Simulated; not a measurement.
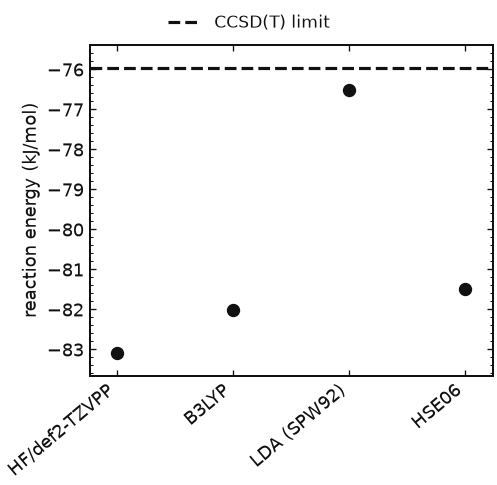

Electronic reaction energy of CH₂BCl₂F (FB(Cl)CCl) + HCl (Cl) → BCl₂F (FB(Cl)Cl) + CH₃Cl (CCl) (SMILES in brackets) at several levels (functionals in def2-TZVPP unless a basis is named), isolated molecules at PBE0-D4 triple-zeta geometries, minima by their frequencies, no zero-point or thermal terms. The line is frozen-core CCSD(T) at the basis limit (MP2 extrapolated from triple and quadruple zeta, plus CCSD(T) less MP2 in a smaller set).

> Which level comes closest to the line (CCSD(T) limit), and which misses most?

Closest LDA (SPW92) (−76.5 kJ/mol), against −76.0 kJ/mol; farthest HF/def2-TZVPP (−83.1 kJ/mol).

> What do zero-point energy and temperature add?

Zero-point change 8.9 kJ/mol; at 298.15 K and 1 bar the CCSD(T) limit plus thermal terms gives an enthalpy of reaction of −69.6 and a free energy of −69.7 kJ/mol (harmonic PBE0-D4 modes, ideal gas).

Known limits of this run: one conformer of each flexible molecule.
